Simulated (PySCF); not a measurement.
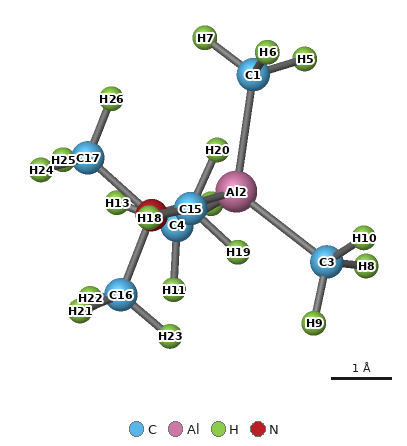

Figure 1. The input geometry (ball-and-stick view, seen at a tilt; atoms are numbered from 1 in the order of the input). Sticks mark near contacts. Bond lengths as drawn: Al–C 2.01 Å, Al–N 2.14 Å, C–H 1.09 to 1.10 Å and C–N 1.45 Å.

**Geometry relaxation, with input and output: C₆H₁₈AlN**

C₆H₁₈AlN, SMILES C[N+](C)(C)[Al-]([CH3])([CH3])[CH3], computed with PBE0-D3(BJ)/ma-def2-SVP geometry optimisation, gas phase (PySCF 2.14.0).

### Input file
```
{"job": {"xc": "PBE0", "basis": "ma-def2-SVP", "d3": "d3bj", "grid": 1, "kind": "geom"}, "charge": 0, "multiplicity": 1}
C     -1.191871     1.622070     0.092861
Al     0.018820     0.023657     0.228128
C      1.957354     0.339293    -0.195879
C     -0.736653    -1.720239    -0.421570
H     -1.125714     1.981456    -0.940882
H     -0.964388     2.496061     0.713314
H     -2.253329     1.400168     0.250527
H      2.060963     0.237305    -1.282344
H      2.699486    -0.347536     0.225816
H      2.309765     1.351550     0.031606
H     -0.021134    -2.550081    -0.421313
H     -1.000086    -1.572155    -1.475252
H     -1.649304    -2.099859     0.050237
N      0.076050    -0.288036     2.340085
C      0.844599     0.782842     2.951828
C      0.706882    -1.568622     2.611669
C     -1.282553    -0.284338     2.856142
H      0.868725     0.691644     4.043721
H      1.861250     0.758786     2.567025
H      0.400590     1.738209     2.680401
H      0.818409    -1.743648     3.687862
H      0.104927    -2.364284     2.179617
H      1.687205    -1.588509     2.140143
H     -1.309287    -0.507316     3.929020
H     -1.867954    -1.027873     2.318701
H     -1.729405     0.691430     2.681458
```

The first line tells a small driver script what to run in PySCF; the rest is the geometry in Å.

Machine: 1 CPU thread, shared host.

Run as:
```bash
OMP_NUM_THREADS=1 python <driver script> task.json out
```

### The program's output
```
step   0  E = -535.94792740  max force = 0.009082
step   1  E = -535.95061095  max force = 0.002495
step   2  E = -535.95067309  max force = 0.001164
step   3  E = -535.95072622  max force = 0.000606
step   4  E = -535.95073401  max force = 0.000345
optimisation converged
```

### Trajectory as extended XYZ (Å, eV, eV/Å), 5 frames, from step=0 to step=4
```
26
Properties=species:S:1:pos:R:3:forces:R:3 step=0 energy=-14583.88594
C    -1.1919    1.6221    0.0929    0.2410  -0.3906  -0.0795
Al    0.0188    0.0237    0.2281    0.0104  -0.0428   0.3024
C     1.9573    0.3393   -0.1959   -0.4670   0.0013   0.0142
C    -0.7367   -1.7202   -0.4216    0.2180   0.4034   0.0484
H    -1.1257    1.9815   -0.9409    0.0228   0.1272  -0.3217
H    -0.9644    2.4961    0.7133    0.2041   0.1530   0.2233
H    -2.2533    1.4002    0.2505   -0.2612  -0.1691   0.0626
H     2.0610    0.2373   -1.2823    0.0450  -0.0402  -0.3511
H     2.6995   -0.3475    0.2258    0.0746  -0.2808   0.1832
H     2.3098    1.3516    0.0316   -0.0017   0.2988   0.1120
H    -0.0211   -2.5501   -0.4213    0.2758  -0.1570   0.0521
H    -1.0001   -1.5722   -1.4752   -0.1043   0.0402  -0.3419
H    -1.6493   -2.0999    0.0502   -0.2630   0.0361   0.2231
N     0.0761   -0.2880    2.3401   -0.0027   0.0145  -0.0900
C     0.8446    0.7828    2.9518    0.0480   0.1074  -0.1258
C     0.7069   -1.5686    2.6117    0.0457  -0.0678  -0.1517
C    -1.2826   -0.2843    2.8561   -0.1046   0.0237  -0.1415
H     0.8687    0.6916    4.0437   -0.0231  -0.0610   0.3045
H     1.8613    0.7588    2.5670    0.3717   0.0259  -0.0920
H     0.4006    1.7382    2.6804   -0.1167   0.3714  -0.0369
H     0.8184   -1.7436    3.6879    0.0141  -0.0116   0.3081
H     0.1049   -2.3643    2.1796   -0.1815  -0.3112  -0.1297
H     1.6872   -1.5885    2.1401    0.3682  -0.0697  -0.1159
H    -1.3093   -0.5073    3.9290    0.0386  -0.0657   0.2941
H    -1.8679   -1.0279    2.3187   -0.2555  -0.2577  -0.1210
H    -1.7294    0.6914    2.6815   -0.1966   0.3220  -0.0295
26
Properties=species:S:1:pos:R:3:forces:R:3 step=1 energy=-14583.95896
C    -1.2161    1.5572    0.0500   -0.0485   0.1100   0.0841
Al    0.0228    0.0171    0.2399   -0.0025   0.0222  -0.0687
C     1.9254    0.4004   -0.1810    0.1283  -0.0324   0.0284
C    -0.6717   -1.7154   -0.4380   -0.0569  -0.1139   0.0393
H    -1.1662    1.9406   -0.9850    0.0291  -0.0200  -0.0154
H    -0.9682    2.4211    0.6956   -0.0099  -0.0312  -0.0216
H    -2.2785    1.3134    0.2288    0.0198  -0.0238   0.0098
H     2.0760    0.3199   -1.2728   -0.0236  -0.0056  -0.0065
H     2.6479   -0.3085    0.2668   -0.0315   0.0259  -0.0157
H     2.2570    1.4175    0.0946   -0.0328  -0.0105   0.0189
H     0.0597   -2.5428   -0.4057    0.0049   0.0237   0.0188
H    -0.9487   -1.6016   -1.5017    0.0037   0.0339  -0.0022
H    -1.5889   -2.0730    0.0675    0.0361   0.0179  -0.0159
N     0.0741   -0.2862    2.3354   -0.0117   0.0105  -0.0911
C     0.8436    0.7977    2.9511    0.0338   0.0406   0.0362
C     0.7122   -1.5772    2.6039    0.0263  -0.0569   0.0278
C    -1.2998   -0.2845    2.8437   -0.0569  -0.0018   0.0411
H     0.8560    0.6949    4.0523   -0.0045   0.0007  -0.0272
H     1.8754    0.7784    2.5764   -0.0121  -0.0051   0.0016
H     0.3979    1.7666    2.6871   -0.0039  -0.0128  -0.0003
H     0.8086   -1.7492    3.6921   -0.0052   0.0045  -0.0245
H     0.1126   -2.3846    2.1635    0.0036   0.0119   0.0024
H     1.7117   -1.6007    2.1479   -0.0099   0.0126   0.0064
H    -1.3178   -0.4998    3.9285    0.0001   0.0070  -0.0264
H    -1.8924   -1.0458    2.3179    0.0165   0.0007   0.0023
H    -1.7594    0.6962    2.6640    0.0077  -0.0082  -0.0017
26
Properties=species:S:1:pos:R:3:forces:R:3 step=2 energy=-14583.96065
C    -1.1077    1.6441    0.0735   -0.0585   0.0016  -0.0359
Al    0.0294    0.0217    0.2331   -0.0073  -0.0104   0.0048
C     1.9559    0.2728   -0.1879    0.0332   0.0598  -0.0012
C    -0.7782   -1.6720   -0.4229    0.0113  -0.0412  -0.0379
H    -1.0475    2.0264   -0.9624    0.0020  -0.0118   0.0226
H    -0.8235    2.4928    0.7214    0.0133  -0.0217   0.0011
H    -2.1771    1.4341    0.2570    0.0167   0.0253  -0.0060
H     2.1038    0.1927   -1.2806   -0.0120   0.0034   0.0188
H     2.6444   -0.4662    0.2604   -0.0227  -0.0018   0.0007
H     2.3223    1.2761    0.0962    0.0148  -0.0272  -0.0110
H    -0.0721   -2.5213   -0.3879   -0.0253   0.0035  -0.0051
H    -1.0556   -1.5517   -1.4866    0.0084   0.0014   0.0214
H    -1.7023   -1.9919    0.0913    0.0114   0.0174   0.0031
N     0.0644   -0.2871    2.3218    0.0117   0.0027   0.0093
C     0.8373    0.7951    2.9406    0.0010   0.0006   0.0203
C     0.6983   -1.5812    2.5954    0.0008  -0.0030   0.0126
C    -1.3115   -0.2807    2.8297    0.0018  -0.0006   0.0045
H     0.8524    0.6864    4.0407    0.0054   0.0011  -0.0130
H     1.8676    0.7764    2.5616   -0.0117  -0.0037   0.0064
H     0.3894    1.7646    2.6829    0.0033  -0.0188  -0.0005
H     0.7811   -1.7547    3.6841   -0.0065  -0.0026  -0.0134
H     0.1025   -2.3864    2.1458    0.0035   0.0116   0.0032
H     1.7032   -1.6029    2.1519   -0.0162   0.0059   0.0057
H    -1.3290   -0.4839    3.9162   -0.0018   0.0086  -0.0122
H    -1.9014   -1.0495    2.3122    0.0150   0.0098   0.0014
H    -1.7712    0.6979    2.6384    0.0086  -0.0100   0.0004
26
Properties=species:S:1:pos:R:3:forces:R:3 step=3 energy=-14583.96210
C    -1.1616    1.6017    0.0588    0.0186  -0.0115  -0.0311
Al    0.0327    0.0201    0.2285    0.0022  -0.0042   0.0294
C     1.9562    0.3421   -0.1652   -0.0242  -0.0040  -0.0287
C    -0.7099   -1.7033   -0.4318    0.0017   0.0291  -0.0216
H    -1.1022    1.9834   -0.9769   -0.0043   0.0021   0.0088
H    -0.8890    2.4535    0.7069    0.0015   0.0063   0.0058
H    -2.2269    1.3766    0.2406   -0.0050  -0.0025   0.0001
H     2.1126    0.2741   -1.2572    0.0070   0.0049   0.0075
H     2.6487   -0.3937    0.2811    0.0049  -0.0078   0.0025
H     2.3060    1.3459    0.1325    0.0006   0.0037   0.0031
H     0.0077   -2.5410   -0.3896    0.0051  -0.0029   0.0017
H    -0.9834   -1.5879   -1.4966    0.0011  -0.0072   0.0061
H    -1.6322   -2.0332    0.0786   -0.0078  -0.0035   0.0020
N     0.0621   -0.2852    2.3208    0.0007  -0.0045   0.0247
C     0.8308    0.7967    2.9454   -0.0093  -0.0142  -0.0113
C     0.6948   -1.5791    2.5981   -0.0087   0.0168  -0.0055
C    -1.3162   -0.2798    2.8221    0.0190   0.0016  -0.0094
H     0.8380    0.6886    4.0450   -0.0019   0.0003   0.0058
H     1.8634    0.7769    2.5743    0.0006   0.0019   0.0021
H     0.3849    1.7654    2.6831    0.0018   0.0027   0.0000
H     0.7734   -1.7522    3.6865   -0.0007  -0.0013   0.0057
H     0.1006   -2.3839    2.1468    0.0017  -0.0011  -0.0017
H     1.7007   -1.6000    2.1577    0.0022  -0.0029   0.0019
H    -1.3392   -0.4840    3.9077   -0.0028  -0.0014   0.0058
H    -1.9022   -1.0480    2.3000   -0.0027  -0.0002  -0.0010
H    -1.7748    0.6986    2.6297   -0.0016  -0.0003  -0.0025
26
Properties=species:S:1:pos:R:3:forces:R:3 step=4 energy=-14583.96231
C    -1.1362    1.6124    0.0472    0.0048  -0.0056   0.0178
Al    0.0384    0.0185    0.2315   -0.0006   0.0049  -0.0071
C     1.9648    0.3194   -0.1611   -0.0047  -0.0050   0.0072
C    -0.7221   -1.6936   -0.4364    0.0069   0.0002   0.0137
H    -1.0698    1.9902   -0.9888    0.0039   0.0008  -0.0081
H    -0.8587    2.4639    0.6942   -0.0012   0.0027  -0.0006
H    -2.2045    1.3980    0.2258   -0.0042   0.0010  -0.0007
H     2.1215    0.2556   -1.2529    0.0023   0.0016  -0.0063
H     2.6500   -0.4254    0.2821    0.0000  -0.0013  -0.0018
H     2.3250    1.3181    0.1416    0.0019   0.0023   0.0027
H    -0.0116   -2.5377   -0.3942   -0.0003  -0.0042   0.0004
H    -0.9914   -1.5739   -1.5013   -0.0003   0.0026  -0.0069
H    -1.6484   -2.0179    0.0707   -0.0023   0.0001  -0.0014
N     0.0573   -0.2847    2.3253   -0.0028  -0.0005  -0.0042
C     0.8253    0.7954    2.9527    0.0000  -0.0010  -0.0046
C     0.6853   -1.5798    2.6057    0.0000   0.0010  -0.0024
C    -1.3233   -0.2755    2.8187    0.0013   0.0005  -0.0015
H     0.8292    0.6869    4.0524   -0.0021  -0.0006   0.0014
H     1.8591    0.7748    2.5848    0.0014  -0.0002   0.0015
H     0.3817    1.7651    2.6898    0.0004   0.0018  -0.0006
H     0.7558   -1.7545    3.6946   -0.0025  -0.0003   0.0018
H     0.0929   -2.3831    2.1492   -0.0005  -0.0010  -0.0015
H     1.6943   -1.6025    2.1726    0.0016  -0.0009   0.0021
H    -1.3529   -0.4763    3.9050   -0.0020   0.0003   0.0018
H    -1.9078   -1.0443    2.2959   -0.0007  -0.0005  -0.0011
H    -1.7794    0.7028    2.6207   -0.0002   0.0014  -0.0017
```

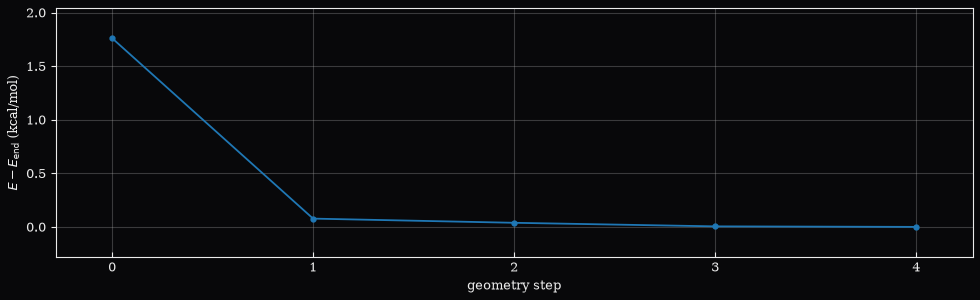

Figure 2. Progress of the relaxation, step by step (steps are counted from 0).

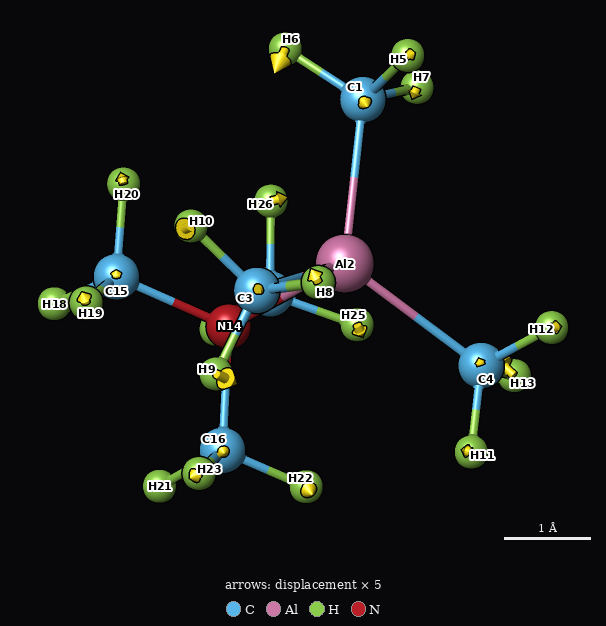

Figure 3. The starting structure with the displacements as yellow arrows, magnified 5 times (ball-and-stick view, seen at a tilt). The two geometries are laid on each other by the best rigid fit. The atom that moves furthest after the best rigid fit is H9 (0.083 Å). Largest moves by element: H 0.083 Å, C 0.034 Å, N 0.015 Å, Al 0.006 Å. Among the contacts that change: Al2–C3 2.009 → 1.989 Å, Al2–N14 2.136 → 2.116 Å, N14–C15 1.453 → 1.466 Å, C15–H19 1.087 → 1.097 Å. Among the angles that change: Al2–C4–H13 118.4° → 114.8°, Al2–C4–H12 106.5° → 108.9°. Over 4 geometry steps the energy falls by 1.76 kcal/mol. Largest force component: 0.47 eV/Å at the start, 0.018 eV/Å at the end. (Atoms are counted from 1 in the order of the input.)

### Key numbers

```json
{"quantity": "outcome", "value": "converged"}
{"quantity": "total energy", "value": "−535.950734 hartree"}
{"quantity": "dipole moment", "value": "4.75 D"}
{"quantity": "point group", "value": "C1"}
{"quantity": "wall time", "value": "2.9 min"}
{"quantity": "peak memory", "value": "1.5 GiB"}
```

Hardware: one thread of Arm Neoverse V1. The machine was shared with other jobs.
